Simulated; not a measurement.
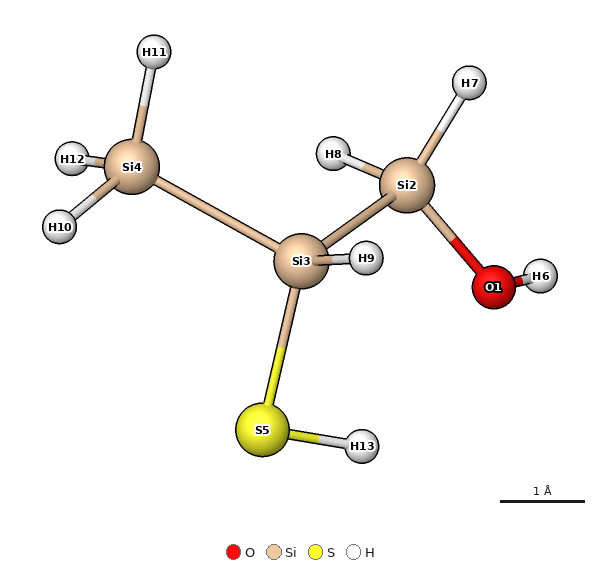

The structure as given in the input (ball-and-stick view, seen at a tilt; atoms are numbered from 1 in the order of the input).

# Two runs on Si3H8SO

System: Si3H8SO, SMILES O[SiH2][SiH]([SiH3])S.
Method of run 1: RKS PBE-D4/def2-TZVPP.

The geometry comes from this level: PBE0-D4/def2-TZVP. Text and figures count atoms from 1; the logs count them from 0 in places.

### Input, run 1
```yaml
crystal:
  periodic: [false, false, false]
  atoms:
    - {symbol: O, position_ang: [-2.299478, 0.392930, 1.448510]}
    - {symbol: Si, position_ang: [-0.900114, -0.480443, 1.292793]}
    - {symbol: Si, position_ang: [0.385072, 0.751274, -0.221717]}
    - {symbol: Si, position_ang: [2.023669, -0.563318, -1.246344]}
    - {symbol: S, position_ang: [-0.968503, 1.401216, -1.758304]}
    - {symbol: H, position_ang: [-3.011527, 0.014302, 1.966147]}
    - {symbol: H, position_ang: [-0.217152, -0.650272, 2.608166]}
    - {symbol: H, position_ang: [-1.180004, -1.843388, 0.756691]}
    - {symbol: H, position_ang: [1.035547, 1.905406, 0.464234]}
    - {symbol: H, position_ang: [2.690193, 0.189444, -2.342235]}
    - {symbol: H, position_ang: [3.048806, -0.952606, -0.240002]}
    - {symbol: H, position_ang: [1.405518, -1.793056, -1.807556]}
    - {symbol: H, position_ang: [-1.991725, 1.593710, -0.905679]}
basis:
  gaussian: {orbitals: def2-TZVPP}
hamiltonian: {xc: pbe, dispersion: d4}
output: {forces: true, orbitals: {seedname: orbitals}}
```

Command:
```bash
dft run in.yaml --threads 4 --pin off --events-out ev --progress --plain --max-ram 10444MiB
```

Hardware: 4 threads of Arm Neoverse V1, 23 GiB of memory available, shared host.

### Output (run 1)
```
Functional definition: PBE
  parameter kappa = 0.804
  parameter beta = 0.06672455060314922
  exchange = pbe_x(kappa = kappa, mu = beta*pi^2/3)
  correlation = pbe_c(beta = beta)
1771 factors; their error is unknown
mean field evaluation 1: about -36623.0114 eV, gradient 6.3e1 eV
mean field evaluation 2: about -36591.1576 eV, gradient 1.4e2 eV
mean field evaluation 4: about -36630.1052 eV, gradient 7.0e0 eV
mean field evaluation 8: about -36630.2353 eV, gradient 1.8e-1 eV
mean field evaluation 16: about -36630.1835 eV, gradient 5.3e-4 eV
mean field -36630.18354139 eV, -1346.1344163159 hartree, gradient 2.3e-5 eV, S^2 0.000000; 0 other end points of the search recorded, 0 dependent functions left out
the calculation of the forces begins
reference -36630.18359383 eV, -1346.1344182429 hartree; 37, 37 occupied and 274, 274 virtual orbitals, 1771 factors
Total energy: -36630.56092223 eV, -1346.1482848059 hartree
Atom 0 at    -2.299478     0.392930     1.448510 Å, force    -0.087055     0.457466    -0.197983 eV/Å
Atom 1 at    -0.900114    -0.480443     1.292793 Å, force     0.303536    -0.160789    -0.060601 eV/Å
Atom 2 at     0.385072     0.751274    -0.221717 Å, force     0.044311    -0.083583     0.060496 eV/Å
Atom 3 at     2.023669    -0.563318    -1.246344 Å, force    -0.066897     0.040255     0.042033 eV/Å
Atom 4 at    -0.968503     1.401216    -1.758304 Å, force     0.057608     0.029697    -0.335226 eV/Å
Atom 5 at    -3.011527     0.014302     1.966147 Å, force    -0.341760    -0.170621     0.240015 eV/Å
Atom 6 at    -0.217152    -0.650272     2.608166 Å, force     0.093214    -0.022482     0.147164 eV/Å
Atom 7 at    -1.180004    -1.843388     0.756691 Å, force    -0.011367    -0.158748    -0.066819 eV/Å
Atom 8 at     1.035547     1.905406     0.464234 Å, force     0.084081     0.124359     0.081184 eV/Å
Atom 9 at     2.690193     0.189444    -2.342235 Å, force     0.072014     0.073349    -0.113326 eV/Å
Atom 10 at     3.048806    -0.952606    -0.240002 Å, force     0.106281    -0.038762     0.096213 eV/Å
Atom 11 at     1.405518    -1.793056    -1.807556 Å, force    -0.057162    -0.123113    -0.058600 eV/Å
Atom 12 at    -1.991725     1.593710    -0.905679 Å, force    -0.196803     0.032972     0.165451 eV/Å
Dipole moment:    -0.186196    -0.186818     0.343576 e Å
```

The input of run 2 differs as follows (lines with − go, lines with + come):
```diff
-hamiltonian: {xc: pbe, dispersion: d4}
+hamiltonian: {xc: {name: wB97M-V}}
```

How does run 2 compare with run 1?

The total energies belong to different models, so their difference says nothing on which is more stable or more accurate. The largest force goes from 0.506 to 0.255 eV/Å. The HOMO goes from −6.05 to −9.36 eV. The LUMO goes from −1.79 to 0.74 eV. The dipole moment goes from 2.08 to 2.18 D. On the same kind of shared host run 2 took about 5.1 times as long.

### Output (run 2)
```
Functional definition: wB97M-V
  parameter omega = 0.3/bohr
  parameter cx = 0.15
  parameter cx01 = 1.007
  parameter cx10 = 0.259
  parameter css00 = 0.443
  parameter css04 = -1.437
  parameter css10 = -4.535
  parameter css20 = -3.390
  parameter css43 = 4.278
  parameter cos00 = 1.000
  parameter cos10 = 1.358
  parameter cos20 = 2.924
  parameter cos21 = -8.812
  parameter cos60 = -1.390
  parameter cos61 = 9.142
  parameter b = 6.0
  parameter c = 0.01
  gx(w, u) = 1 - cx + cx01*u + cx10*w
  gss(w, u) = css00 + css04*u^4 + css10*w + css20*w^2 + css43*w^4*u^3
  gos(w, u) = cos00 + cos10*w + (cos20 + cos21*u)*w^2 + (cos60 + cos61*u)*w^6
  exchange = spin_sum(e_x_unif_sr(omega)*gx(b97_w, b97_u_x)) + cx*exact_x_sr(omega) + exact_x_lr(omega)
  correlation = spin_sum(e_c_pw_mod_same_spin*gss(b97_w, b97_u_same))
      + integral(e_c_pw_mod_opposite_spin*gos(b97_w_opposite, b97_u_opposite)) + vv10(b, c)
1787 factors; their error is unknown
396 factors; integrals over basis functions are off by at most 1.1e-5 eV
mean field evaluation 1: about -36642.2905 eV, gradient 4.7e1 eV
mean field evaluation 2: about -36641.4916 eV, gradient 5.4e1 eV
mean field evaluation 4: about -36646.1059 eV, gradient 1.3e0 eV
mean field evaluation 8: about -36646.1378 eV, gradient 2.4e-1 eV
mean field evaluation 16: about -36646.1379 eV, gradient 6.9e-5 eV
mean field -36646.13788719 eV, -1346.7207277100 hartree, gradient 6.9e-5 eV, S^2 0.000000; 0 other end points of the search recorded, 0 dependent functions left out
the calculation of the forces begins
reference -36646.13795123 eV, -1346.7207300632 hartree; 37, 37 occupied and 274, 274 virtual orbitals, 1787 factors
Total energy: -36646.13795123 eV, -1346.7207300632 hartree
Atom 0 at    -2.299478     0.392930     1.448510 Å, force    -0.099025     0.014911     0.034738 eV/Å
Atom 1 at    -0.900114    -0.480443     1.292793 Å, force     0.196158    -0.162618     0.011550 eV/Å
Atom 2 at     0.385072     0.751274    -0.221717 Å, force     0.083749     0.024289     0.130190 eV/Å
Atom 3 at     2.023669    -0.563318    -1.246344 Å, force     0.075076    -0.048160    -0.042412 eV/Å
Atom 4 at    -0.968503     1.401216    -1.758304 Å, force    -0.090793     0.019448     0.033511 eV/Å
Atom 5 at    -3.011527     0.014302     1.966147 Å, force     0.007159     0.033942    -0.020355 eV/Å
Atom 6 at    -0.217152    -0.650272     2.608166 Å, force    -0.075864     0.016693    -0.146673 eV/Å
Atom 7 at    -1.180004    -1.843388     0.756691 Å, force     0.030182     0.144321     0.057530 eV/Å
Atom 8 at     1.035547     1.905406     0.464234 Å, force    -0.070360    -0.124110    -0.073290 eV/Å
Atom 9 at     2.690193     0.189444    -2.342235 Å, force    -0.078812    -0.083333     0.123533 eV/Å
Atom 10 at     3.048806    -0.952606    -0.240002 Å, force    -0.114855     0.041220    -0.111289 eV/Å
Atom 11 at     1.405518    -1.793056    -1.807556 Å, force     0.063822     0.135723     0.063624 eV/Å
Atom 12 at    -1.991725     1.593710    -0.905679 Å, force     0.073563    -0.012326    -0.060657 eV/Å
Dipole moment:    -0.172886    -0.205405     0.366541 e Å
```

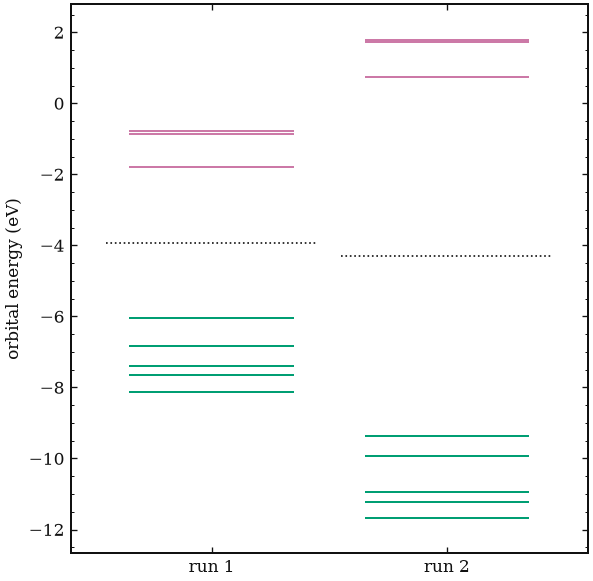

The five highest filled and three lowest empty orbital energies of the two runs; the dotted lines part filled from empty levels. The HOMO–LUMO gap is 4.26 eV in run 1 and 10.09 eV in run 2.

### The two runs side by side

| quantity | run 1 | run 2 |
| --- | --- | --- |
| outcome | converged | converged |
| total energy (hartree) | −1346.148285 | −1346.720730 |
| HOMO (eV) | −6.05 | −9.36 |
| LUMO (eV) | −1.79 | 0.74 |
| dipole moment (D) | 2.08 | 2.18 |
| largest force (eV/Å) | 0.506 | 0.255 |
| basis functions | 311 | 311 |
| wall time (shared host) | 4.1 s | 21 s |
